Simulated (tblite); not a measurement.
# Run report: MoH$_{2}$O$_{4}$, geometry relaxation

- system: MoH$_{2}$O$_{4}$
- method: GFN2-xTB, R-SCC (tblite 0.8.0)

The geometry comes from this level: GFN2-xTB.

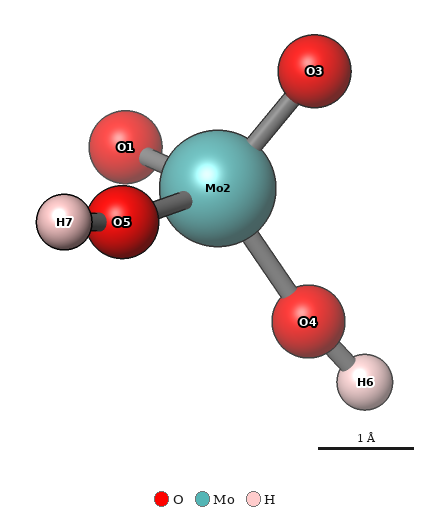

*The input geometry (ball-and-stick view, seen at a tilt; atoms are numbered from 1 in the order of the input). Sticks mark near contacts.*

## Input file (job.py)
```python
import json
import numpy as np
from tblite.interface import Calculator
from tblite.interface import symbols_to_numbers
from scipy.optimize import minimize

symbols = list(map(str, np.loadtxt("geom.xyz", skiprows=2, usecols=0, dtype=str, ndmin=1)))
numbers = np.array(symbols_to_numbers(symbols))
positions = np.loadtxt("geom.xyz", skiprows=2, usecols=(1, 2, 3), ndmin=2) / 0.5291772

calc = Calculator("GFN2-xTB", numbers, positions, charge=0, uhf=0)
calc.set("verbosity", 0)
calc.set("accuracy", 0.01)
last, frames, energies, grads = [None], [], [], []

def fun(x):
    calc.update(x.reshape(-1, 3))
    last[0] = calc.singlepoint(last[0])
    return float(last[0].get('energy')), last[0].get('gradient').ravel()

def show(x):
    e, g = fun(x)
    frames.append(x.reshape(-1, 3).tolist())
    energies.append(e)
    grads.append(g.reshape(-1, 3).tolist())
    print(f"{len(energies) - 1:4d} {e:16.9f} {np.abs(g).max():12.3e} {np.linalg.norm(g):12.3e}")

print("step      energy/Eh       max grad     grad norm")
show(positions.ravel())
opt = minimize(fun, positions.ravel(), jac=True, method="BFGS", callback=show, options={"gtol": 3e-05, "maxiter": 500})
print("converged:", opt.success, "-", opt.message)
fun(opt.x)
wfn = last[0]
final = opt.x.reshape(-1, 3)
print("final geometry (angstrom)")
for s, p in zip(symbols, final * 0.529177210903):
    print(f"{s:<2} {p[0]:12.6f} {p[1]:12.6f} {p[2]:12.6f}")
print(f"E(total): {wfn.get('energy') * 627.5095:.8f} kcal/mol")
eps = np.atleast_2d(wfn.get("orbital-energies")) * 27.211386
occ = np.atleast_2d(wfn.get("orbital-occupations"))
filled = occ.sum(axis=0) if eps.shape[0] == 1 else occ[0]
homo = np.nonzero(filled > 0.5)[0].max()
print(f"HOMO {eps[0, homo]:.4f} eV")
if homo + 1 < eps.shape[1]:
    print(f"LUMO {eps[0, homo + 1]:.4f} eV, gap {eps[0, homo + 1] - eps[0, homo]:.4f} eV")
mu = wfn.get("dipole") * 2.541746
print(f"dipole: {np.linalg.norm(mu):.4f} D, components " + " ".join(f"{c:.4f}" for c in mu))
q = wfn.get("charges")
print("Charges:", " ".join(f"{s}{i + 1}={c:+.4f}" for i, (s, c) in enumerate(zip(symbols, q))))
out = {k: np.asarray(wfn.get(k)).tolist() for k in ("energy", "gradient", "charges", "dipole", "orbital-energies", "orbital-occupations")}
out.update(symbols=symbols, positions=(positions * 0.529177210903).tolist(), final=final.tolist(), frames=frames, step_energies=energies, grads=grads, success=bool(opt.success))
json.dump(out, open("results.json", "w"))
```

## File geom.xyz
```
7

O     -0.178920    -1.889350    -0.117030
Mo     0.102940    -0.308820     0.233160
O      0.867970    -0.183030     1.682010
O     -1.439200     0.536830     0.329310
O      1.136310     0.375710    -1.018220
H     -2.321150     0.864200     0.533560
H      1.832050     0.604470    -1.642800
```

Run on 1 thread of Intel Xeon @ 2.50GHz (Skylake/Cascade Lake), 189 GiB of memory available, shared host.

Launched with:
```bash
python job.py
```

## Output
```
step      energy/Eh       max grad     grad norm
   0    -19.422279333    1.443e-04    2.557e-04
   1    -19.422279369    3.864e-05    8.051e-05
   2    -19.422279376    4.068e-05    8.010e-05
   3    -19.422279390    4.017e-05    8.136e-05
   4    -19.422279414    3.559e-05    8.167e-05
   5    -19.422279447    4.581e-05    7.868e-05
   6    -19.422279455    3.763e-05    6.132e-05
   7    -19.422279458    2.273e-05    4.038e-05
converged: True - Optimization terminated successfully.
final geometry (angstrom)
O     -0.178951    -1.889360    -0.116693
Mo     0.102893    -0.308822     0.233235
O      0.868293    -0.183339     1.681821
O     -1.439191     0.536967     0.328917
O      1.135701     0.376347    -1.018399
H     -2.320953     0.864050     0.533507
H      1.832207     0.604168    -1.642398
E(total): -12187.66487186 kcal/mol
HOMO -11.4860 eV
LUMO -6.6349 eV, gap 4.8510 eV
dipole: 6.9787 D, components -1.7903 5.3826 -4.0650
Charges: O1=-0.5028 Mo2=+1.1900 O3=-0.5028 O4=-0.4601 O5=-0.4601 H6=+0.3679 H7=+0.3678
```

## Trajectory as extended XYZ (Å, eV, eV/Å), 8 frames, from step=0 to step=7
```
7
Properties=species:S:1:pos:R:3:forces:R:3 step=0 energy=-528.50715
O    -0.1789   -1.8894   -0.1170    0.0001   0.0010   0.0013
Mo    0.1029   -0.3088    0.2332    0.0012  -0.0018   0.0028
O     0.8680   -0.1830    1.6820   -0.0001  -0.0012  -0.0027
O    -1.4392    0.5368    0.3293   -0.0074   0.0034   0.0002
O     1.1363    0.3757   -1.0182    0.0001   0.0029  -0.0025
H    -2.3211    0.8642    0.5336    0.0070  -0.0029  -0.0016
H     1.8320    0.6045   -1.6428   -0.0009  -0.0014   0.0024
7
Properties=species:S:1:pos:R:3:forces:R:3 step=1 energy=-528.50715
O    -0.1789   -1.8893   -0.1170    0.0000   0.0001   0.0011
Mo    0.1029   -0.3088    0.2332   -0.0006   0.0001   0.0004
O     0.8680   -0.1830    1.6820    0.0009  -0.0010  -0.0006
O    -1.4393    0.5369    0.3293    0.0005   0.0002  -0.0014
O     1.1363    0.3757   -1.0183   -0.0020   0.0020  -0.0004
H    -2.3211    0.8642    0.5335    0.0006  -0.0005  -0.0001
H     1.8320    0.6045   -1.6428    0.0007  -0.0009   0.0010
7
Properties=species:S:1:pos:R:3:forces:R:3 step=2 energy=-528.50715
O    -0.1789   -1.8893   -0.1170   -0.0001  -0.0001   0.0010
Mo    0.1029   -0.3088    0.2332   -0.0006   0.0003   0.0000
O     0.8680   -0.1831    1.6820    0.0010  -0.0010  -0.0003
O    -1.4393    0.5369    0.3293    0.0012  -0.0001  -0.0014
O     1.1363    0.3758   -1.0183   -0.0021   0.0018  -0.0003
H    -2.3211    0.8642    0.5335   -0.0001  -0.0002   0.0001
H     1.8320    0.6044   -1.6428    0.0007  -0.0008   0.0009
7
Properties=species:S:1:pos:R:3:forces:R:3 step=3 energy=-528.50715
O    -0.1789   -1.8893   -0.1170   -0.0001  -0.0003   0.0009
Mo    0.1029   -0.3088    0.2332   -0.0003   0.0005  -0.0005
O     0.8680   -0.1831    1.6820    0.0011  -0.0008   0.0000
O    -1.4393    0.5369    0.3293    0.0016  -0.0003  -0.0014
O     1.1362    0.3758   -1.0183   -0.0021   0.0016  -0.0001
H    -2.3210    0.8641    0.5335   -0.0009   0.0001   0.0002
H     1.8321    0.6044   -1.6427    0.0006  -0.0008   0.0009
7
Properties=species:S:1:pos:R:3:forces:R:3 step=4 energy=-528.50715
O    -0.1789   -1.8893   -0.1169   -0.0002  -0.0006   0.0005
Mo    0.1029   -0.3088    0.2332    0.0002   0.0005  -0.0010
O     0.8681   -0.1831    1.6819    0.0012  -0.0005   0.0004
O    -1.4393    0.5369    0.3292    0.0018  -0.0003  -0.0012
O     1.1361    0.3759   -1.0183   -0.0018   0.0012   0.0001
H    -2.3210    0.8641    0.5335   -0.0016   0.0005   0.0003
H     1.8321    0.6044   -1.6427    0.0005  -0.0007   0.0009
7
Properties=species:S:1:pos:R:3:forces:R:3 step=5 energy=-528.50715
O    -0.1789   -1.8893   -0.1168   -0.0003  -0.0010  -0.0001
Mo    0.1029   -0.3088    0.2332    0.0012   0.0002  -0.0014
O     0.8682   -0.1833    1.6819    0.0011   0.0001   0.0007
O    -1.4392    0.5369    0.3290    0.0012  -0.0002  -0.0005
O     1.1359    0.3762   -1.0184   -0.0011   0.0003   0.0002
H    -2.3209    0.8641    0.5335   -0.0024   0.0009   0.0003
H     1.8322    0.6043   -1.6425    0.0001  -0.0004   0.0008
7
Properties=species:S:1:pos:R:3:forces:R:3 step=6 energy=-528.50715
O    -0.1789   -1.8894   -0.1167   -0.0002  -0.0008  -0.0004
Mo    0.1029   -0.3088    0.2332    0.0013  -0.0002  -0.0010
O     0.8683   -0.1833    1.6818    0.0009   0.0004   0.0004
O    -1.4392    0.5370    0.3290    0.0004   0.0001   0.0001
O     1.1358    0.3763   -1.0184   -0.0005  -0.0001   0.0001
H    -2.3209    0.8640    0.5335   -0.0019   0.0008   0.0001
H     1.8322    0.6042   -1.6424    0.0000  -0.0002   0.0007
7
Properties=species:S:1:pos:R:3:forces:R:3 step=7 energy=-528.50715
O    -0.1789   -1.8894   -0.1167   -0.0001  -0.0006  -0.0005
Mo    0.1029   -0.3088    0.2332    0.0008  -0.0004  -0.0004
O     0.8683   -0.1833    1.6818    0.0007   0.0004   0.0001
O    -1.4392    0.5370    0.3289   -0.0002   0.0003   0.0003
O     1.1357    0.3764   -1.0184   -0.0002  -0.0002   0.0000
H    -2.3209    0.8640    0.5335   -0.0012   0.0005  -0.0001
H     1.8322    0.6042   -1.6424    0.0001  -0.0001   0.0005
```

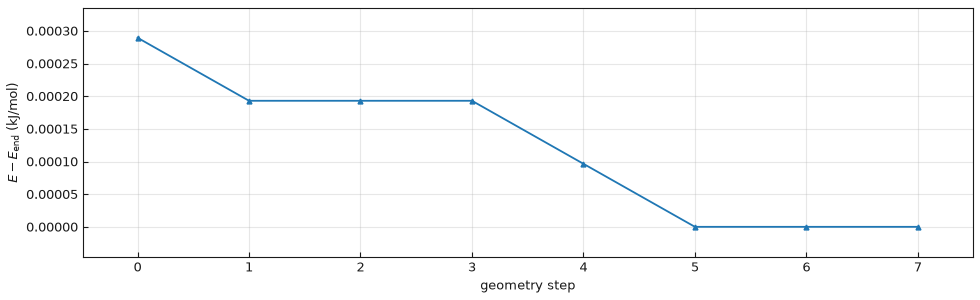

*Progress of the relaxation, step by step (steps are counted from 0).*

No atom moves by more than 0.005 Å after the best rigid fit. The energy falls by next to nothing (0.0 kJ/mol) in 7 geometry steps. The largest force component goes from 0.0074 to 0.0012 eV/Å.

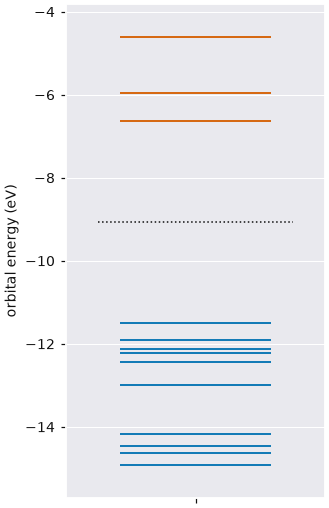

*Orbital energies near the frontier; the dotted line parts filled from empty levels, and levels within 0.02 eV of each other stand side by side.*

Highest filled −11.49 eV, lowest empty −6.63 eV, 4.86 eV apart.

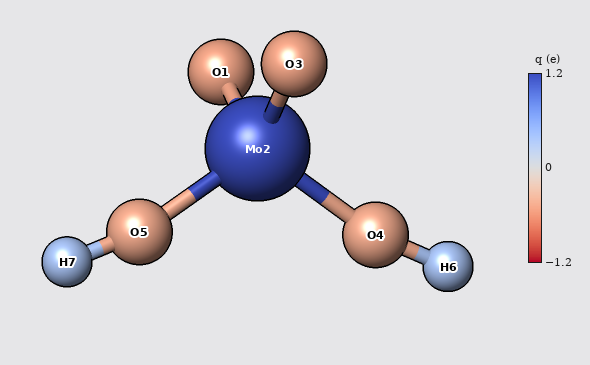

*Mulliken charges, as the colour of each atom (ball-and-stick view, seen at a tilt; atoms are numbered from 1 in the order of the input).*

By element: O −0.50 to −0.46, Mo +1.19 and H +0.37 e.

## Results in brief

| quantity | value |
| --- | --- |
| outcome | converged |
| total energy | −19.422279 hartree |
| basis functions | 27 |
| largest force | 0.001 eV/Å |
| HOMO | −11.49 eV |
| LUMO | −6.63 eV |
| dipole moment | 6.98 D |
| wall time | 1.8 s |
| peak memory | 0.081 GiB |
